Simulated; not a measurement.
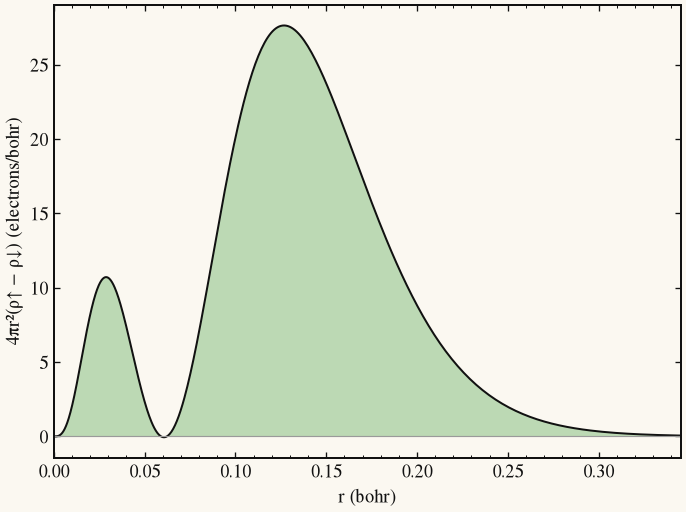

System: the americium ion Am⁸⁰⁺, configuration [Ne] 3s2 3p3 (high spin). Method: scalar-relativistic Kohn-Sham, r2SCAN, spin-polarised, spherical densities, finite nucleus; computed with the in-house radial solver.

The plot shows the radial spin density.

### What does the plot show?

The curve integrates to 3 unpaired electrons, held by 3p (+3). Its largest value, 27.6 electrons/bohr, lies near r = 0.13 bohr. Regions of the opposite sign are negligible.

Timing: the run behind this took 0.15 s of wall time on one thread of Arm Neoverse N1. The host was shared with other jobs, which can slow a run.
